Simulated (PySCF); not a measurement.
# InN (triplet): what the fields show

| atom | x (Å) | y (Å) | z (Å) |
| --- | --- | --- | --- |
| In | 0.0000 | 0.0000 | -0.2412 |
| N | 0.0000 | 0.0000 | 1.9788 |

Core potentials replace the inner electrons of In.

The calculation used PBE0/cc-pVTZ(-PP), non-relativistic Hamiltonian with scalar-relativistic core potentials where named, at a bond length of 2.220 Å in PySCF.

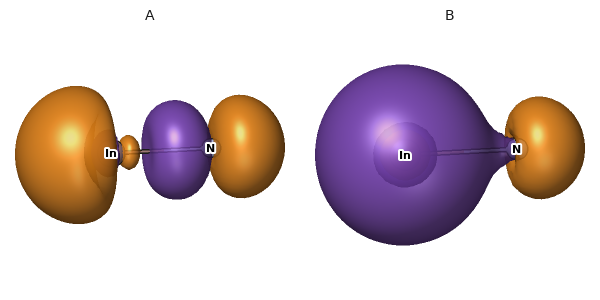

Figure 1. Two frontier β-spin orbitals, each drawn at the value that holds 80 % of its norm (orange and purple are the two phases), in no order; of a degenerate pair one member is drawn.

Question: Label each orbital by symmetry, say whether it is occupied, and order them by energy.

Answer: Orbital B: σ, occupied in this spin, −9.20 eV; mainly on In (75 %).
Orbital A: σ, occupied in this spin, −5.42 eV; shared between the atoms (In 45 %, N 55 %).

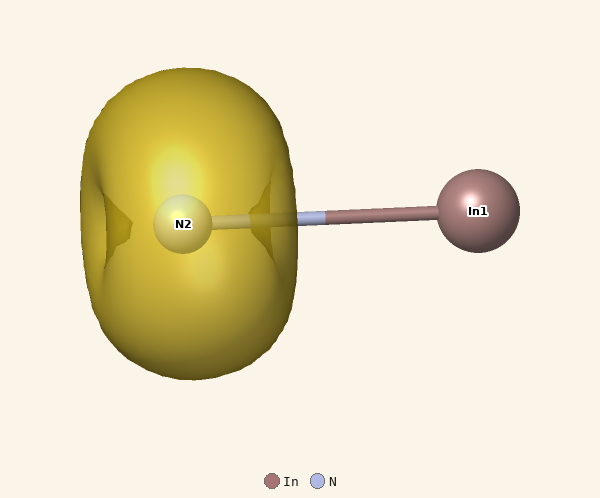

Figure 2. Isosurface of the spin density (α minus β) at +0.08 e/Å³ (yellow), seen from one side.

Question: Which atoms carry the spin?

Answer: The unpaired spin (2 electrons) lies mostly on N2 (about 1.9) and In1 (about 0.1), in electrons by Hirshfeld's partition.

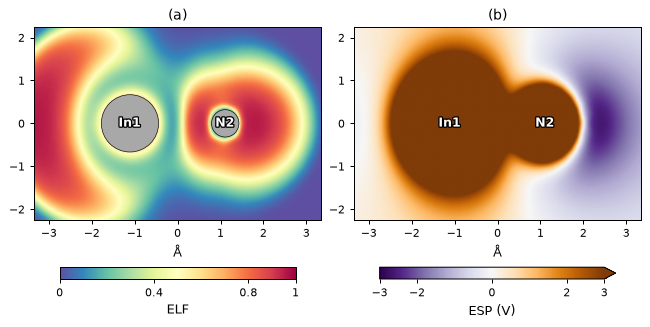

Figure 3. (a) electron localisation function; (b) molecular electrostatic potential on a plane that holds the molecular axis. Grey discs cover the atomic cores in the ELF map.

Question: Interpret the plot.

Answer: The plane passes through In and N nuclei. In–N (2.22 Å): the ELF is about 0.25 at the midpoint. The ELF also peaks beside N2, away from the bonds: non-bonding electrons, paired or unpaired. Outside the dense part of the molecule the potential is most negative (−2.6 V) near N2.

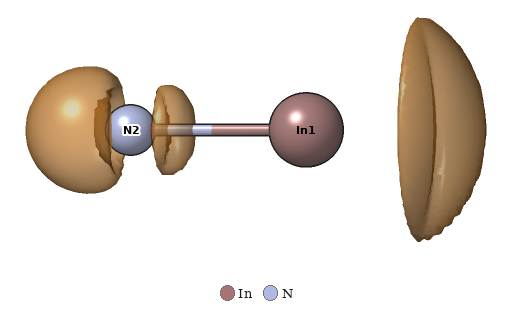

Figure 4. Isosurface of the electron localisation function at 0.85 (orange), seen from one side. Only the valence region is drawn (cores and ρ < 0.01 e/Å³ removed).

Question: What do the ELF domains correspond to?

Answer: At this value the surface marks out one lobe of the valence shell of N pointing towards In, one lobe on In, pointing away from the bonds (non-bonding electrons) and one lobe on N, pointing away from the bonds (non-bonding electrons).
